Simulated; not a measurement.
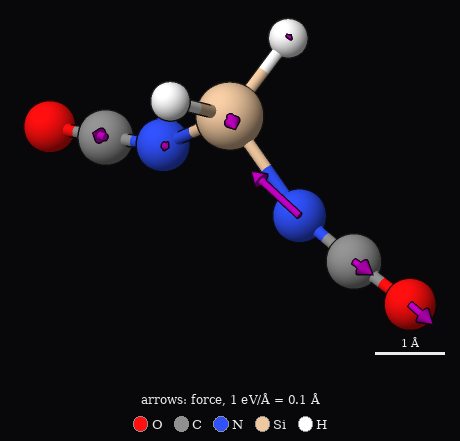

Starting geometry of C2H2N2O2Si (coarse preliminary run) with the computed forces as purple arrows. A ball-and-stick model, seen from a free direction.

The start comes from a force field.

Computed with RKS PBE-D4/def2-SVP.

The input:
```yaml
crystal:
  periodic: [false, false, false]
  atoms:
    - {symbol: O, position_ang: [-2.972800, -1.333700, -1.821300]}
    - {symbol: C, position_ang: [-2.077900, -0.915700, -1.249900]}
    - {symbol: N, position_ang: [-1.164700, -0.546800, -0.678700]}
    - {symbol: Si, position_ang: [0.312700, -0.559800, 0.365200]}
    - {symbol: N, position_ang: [0.912100, 1.002100, 0.328100]}
    - {symbol: C, position_ang: [1.620300, 1.921100, 0.577900]}
    - {symbol: O, position_ang: [2.367500, 2.803300, 0.824200]}
    - {symbol: H, position_ang: [1.269400, -1.522500, -0.149200]}
    - {symbol: H, position_ang: [-0.178200, -0.894400, 1.786600]}
basis:
  gaussian: {orbitals: def2-SVP}
hamiltonian: {xc: pbe, dispersion: d4}
relax: {f_tol: 0.03, max_steps: 200}
```

Command:
```bash
dft run in.yaml --threads 4 --pin off --events-out ev --progress --plain --max-ram 10444MiB
```

Question: What follows when this structure is relaxed?

Answer: It isn't relaxed: the largest force vector, on N3, is 10.64 eV/Å. The final displacements have little in common with the starting forces (cosine between the two patterns −0.01). The largest moves after the best rigid fit, 0.66 Å, are those of O1 and O7. By element the largest moves are O 0.66 Å, N 0.32 Å, H 0.27 Å, Si 0.25 Å, C 0.20 Å. Some distances before and after: N3–Si4 1.809 → 1.722 Å, C2–N3 1.139 → 1.210 Å, Si4–N5 1.673 → 1.722 Å, Si4–H8 1.451 → 1.496 Å. Among the angles between lasting bonds that change: Si4–N5–C6 158.7° → 176.4°, C2–N3–Si4 160.4° → 176.5°, N3–Si4–N5 105.8° → 109.6°. Over 12 accepted moves (13 points after the start) the energy falls by 63.9 kJ/mol. The largest force component goes from 8.6 to 0.018 eV/Å. The line search rejected the trial step at point 5 of the run, counted from 0. The forces were under the threshold at step 4 (counted from 0), but the run went on from there. Cost: 25 s on 4 threads of Arm Neoverse N1 (shared host).
